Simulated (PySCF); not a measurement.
ClGe2H7Si

```xyz
11

Si   -2.0964   -0.4482    0.2827
Ge   -0.0964    0.8003   -0.0290
Cl   -0.2426    2.0469   -1.7548
Ge    2.0575   -0.3039   -0.1534
H    -1.9913   -1.1927    1.5380
H    -3.2506    0.4464    0.3449
H    -2.2662   -1.3967   -0.8190
H     0.0826    1.8456    1.1005
H     2.3942   -1.0974    1.0795
H     2.1785   -1.3055   -1.2695
H     3.2361    0.6079   -0.3459
```

Geometry: GFN2-xTB.

These are results of PBE0/pcSseg-1, SCF density, gas phase, non-relativistic in PySCF 2.14.0, not measurements.

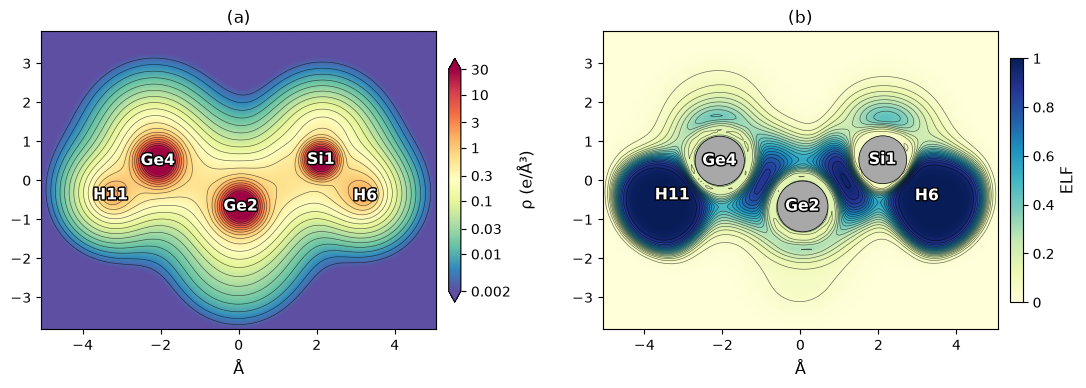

Figure 1. (a) total electron density; (b) electron localisation function on the plane of atoms Ge2, Si1 and H6. Grey discs cover the atomic cores in the ELF map.

Read the bonding off the picture.

- The plane passes through Si, Ge and H nuclei.
- Si–Ge (2.38 Å): ρ at the midpoint is about 0.61 e/Å³; the ELF peaks at about 0.95 between the atoms (a shared electron pair).
- Ge–Ge (2.42 Å): ρ at the midpoint is about 0.56 e/Å³; the ELF peaks at about 0.90 between the atoms, as expected for localised, covalent bonding.
- Si–H (1.46 Å): ρ is about 0.81 e/Å³ halfway; the ELF climbs to about 1 towards the hydrogen, as it does in any bond to H.
- Ge–H (1.50 Å): ρ at the midpoint is about 1.2 e/Å³; the ELF climbs to about 1 towards the hydrogen.

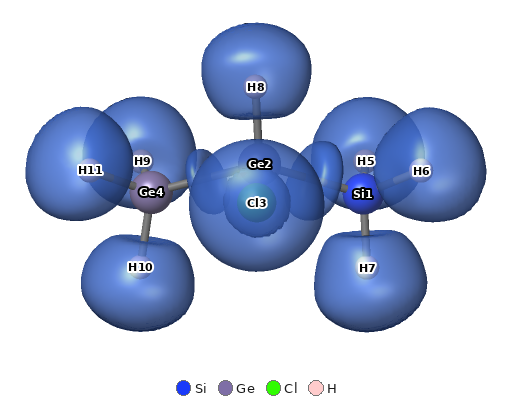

Figure 2. Isosurface of the ELF at 0.75 (blue), seen from one side. Core shells and regions of very low density are left out.

Where are the electrons localised?

The ELF exceeds this value in one region between bonded Ge–Ge atoms (shared pairs), one region between bonded Ge–Si atoms (shared pairs), seven regions around hydrogen nuclei and one region on Cl in which the atom's valence shell and bonds are merged. Profiles from the grid: Ge–Cl (2.13 Å): the ELF peaks at about 0.85 in the valence shell of Cl, 0.9 Å from its nucleus, and is about 0.70 at the midpoint.

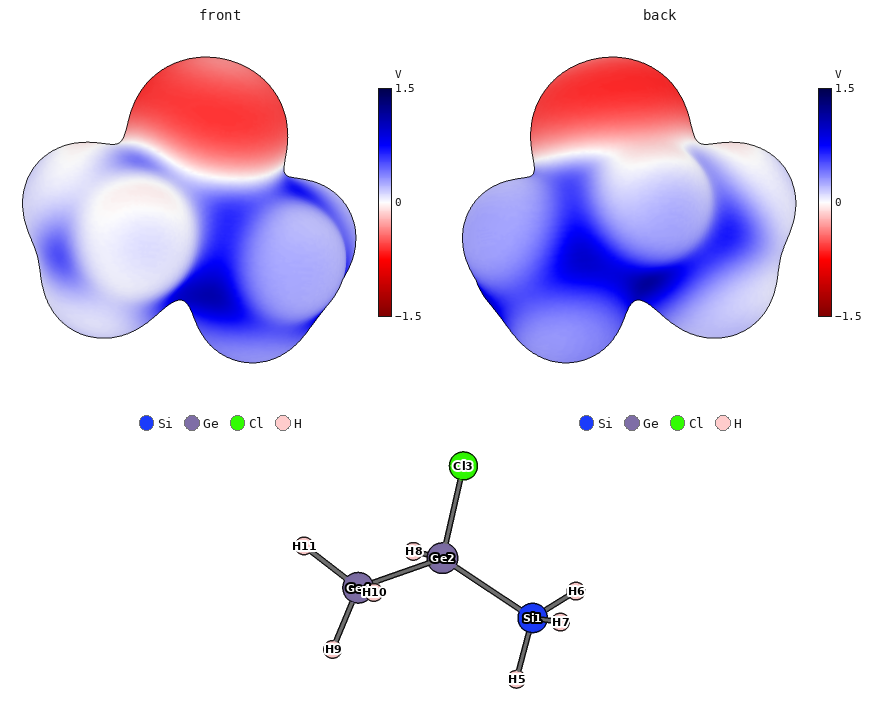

Figure 3. The molecular electrostatic potential painted on the density surface at 0.001 e/bohr³, seen from the front and from behind; red is negative and blue positive. The bare structure is drawn below in the same view.

Describe the electrostatic potential map.

The most negative region (about −0.6 V) lies over Cl3, the most positive (about +1.1 V) over Si1 and Ge2.

How polar is the molecule by this calculation?

Its dipole moment is 2.12 D.

Cost: the PBE0/pcSseg-1 NMR shielding run behind this (11 atoms in its input) took 25 s on one thread of Arm Neoverse V2, with a peak memory of 0.8 GiB. The host was shared with other jobs.
